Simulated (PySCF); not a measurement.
```yaml
atoms:
  - { symbol: C, position_ang: [-0.8330, 1.6829, 0.1189] }
  - { symbol: Si, position_ang: [-0.6201, -0.1067, 0.7129] }
  - { symbol: N, position_ang: [0.8862, -0.7880, 0.2261] }
  - { symbol: Si, position_ang: [2.4540, -0.0217, 0.2335] }
  - { symbol: C, position_ang: [-1.9127, -1.1945, -0.2906] }
  - { symbol: F, position_ang: [-3.1926, -0.9111, 0.0202] }
  - { symbol: F, position_ang: [-1.8105, -1.0229, -1.6295] }
  - { symbol: F, position_ang: [-1.7563, -2.5185, -0.0785] }
  - { symbol: H, position_ang: [-1.8410, 2.0460, 0.2982] }
  - { symbol: H, position_ang: [-0.1396, 2.3449, 0.6266] }
  - { symbol: H, position_ang: [-0.6355, 1.7439, -0.9505] }
  - { symbol: H, position_ang: [0.8748, -1.7641, -0.0275] }
  - { symbol: H, position_ang: [3.4304, -1.1025, 0.1395] }
  - { symbol: H, position_ang: [2.5515, 0.8920, -0.9074] }
  - { symbol: H, position_ang: [2.5400, 0.7284, 1.4861] }
```

Geometry: GFN2-xTB.

Theory: UKS B3LYP, pcH-1 on C F H N Si, non-relativistic, mean-field spin-orbit, GIAO in PySCF 2.14.0, density-fitted response routines.

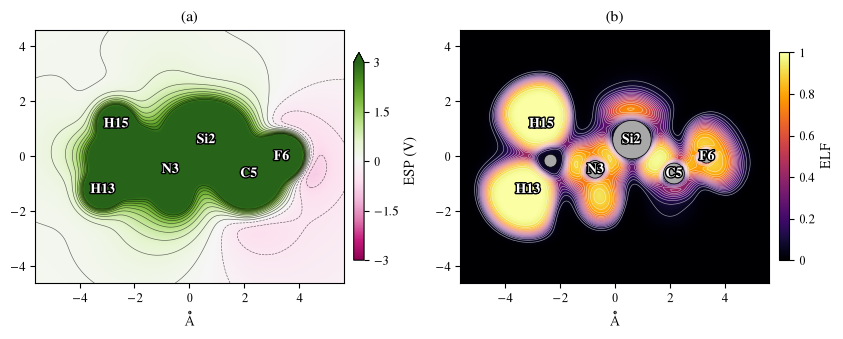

C2H7F3NSi2 (doublet). (a) electrostatic potential; (b) ELF on the plane of atoms N3, Si2 and C5. Grey discs cover the atomic cores in the ELF map.

Q: Interpret the plot.

A:
- The section cuts through Si, N, C, F and H sites.
- C–F (1.35 Å): the ELF peaks at about 0.85 between the atoms: a shared but strongly polarised pair.
- Si–N (1.72 Å): the ELF peaks at about 0.90 between the atoms; a shared but strongly polarised pair.
- C–Si (1.97 Å): the ELF peaks at about 1 between the atoms; a shared electron pair.
- The ELF also peaks beside F6, away from the bonds: non-bonding electrons, paired or unpaired.
- Outside the dense part of the molecule the potential is most negative (−0.9 V) near F6.

Run time: the PySCF run behind this (15 atoms in its input) took 2.6 min (wall time) on one thread of Arm Neoverse N1, with a peak memory of 0.99 GiB. The host was shared, so the time is rough.
